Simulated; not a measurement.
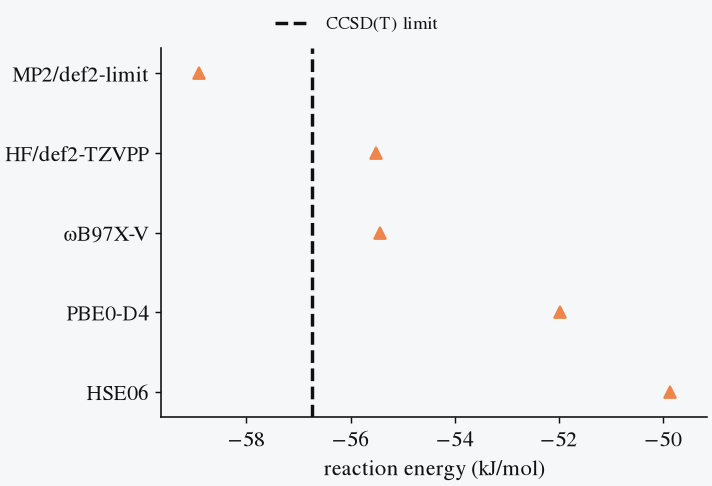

Electronic reaction energy of CH₅GaS ([CH3][GaH][SH]) + CH₅N (CN) → CH₆GaNS (C[NH][GaH][SH]) + CH₄ (C) (SMILES in brackets) at several levels (functionals in def2-TZVPP unless a basis is named), isolated molecules at PBE0-D4 triple-zeta geometries, minima by their frequencies, no zero-point or thermal terms. The line is frozen-core CCSD(T) at the basis limit (MP2 extrapolated from triple and quadruple zeta, plus CCSD(T) less MP2 in a smaller set). No dispersion term is added to HSE06.

Question: Which level comes closest to the line (CCSD(T) limit), and which misses most?

Answer: Closest HF/def2-TZVPP (−55.5 kJ/mol), against −56.7 kJ/mol; farthest HSE06 (−49.9 kJ/mol).

Question: What do zero-point energy and temperature add?

Answer: Zero-point change −2.7 kJ/mol; at 298.15 K and 1 bar the CCSD(T) limit plus thermal terms gives an enthalpy of reaction of −57.9 and a free energy of −47.0 kJ/mol (harmonic PBE0-D4 modes, ideal gas).

Known limits of this run: no scalar relativity up to krypton; outer-core shells are correlated without core-valence functions, which makes the correlated values less sure; one conformer of each flexible molecule.
